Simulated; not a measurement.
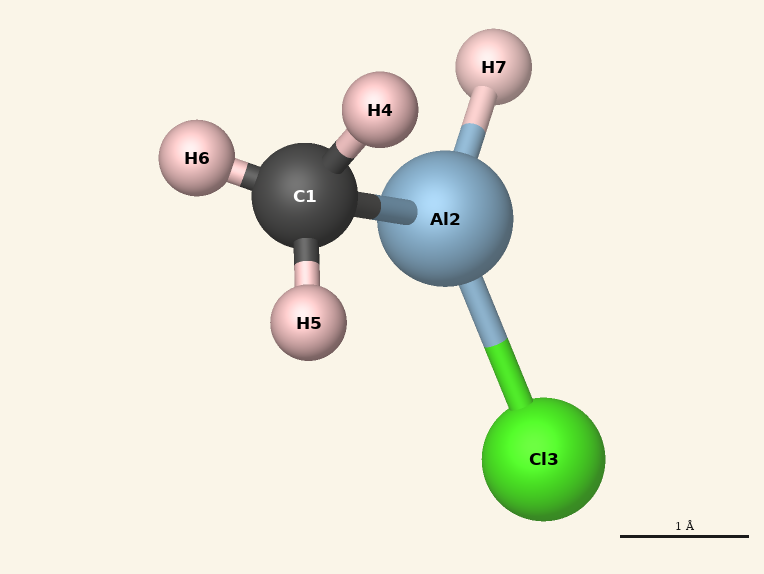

Figure made from data computed with an electronic-structure code.

Numbered structure. Geometry: moved along internal coordinates away from the minimum.

Estimate the angles Al2–C1–H4, Al2–C1–H5, Al2–C1–H6, H4–C1–H5, H4–C1–H6, H5–C1–H6, C1–Al2–Cl3, C1–Al2–H7, Cl3–Al2–H7.

```
     angle  degrees
 Al2–C1–H4    102.5
 Al2–C1–H5    103.7
 Al2–C1–H6    126.6
  H4–C1–H5    108.2
  H4–C1–H6    106.5
  H5–C1–H6    108.2
C1–Al2–Cl3    119.4
 C1–Al2–H7    124.6
Cl3–Al2–H7    116.1
```

Timing: the PBE-D4/def2-TZVPP run behind this (7 atoms in its input) took 1.2 s on 2 threads (processor not recorded). The program was a development build.
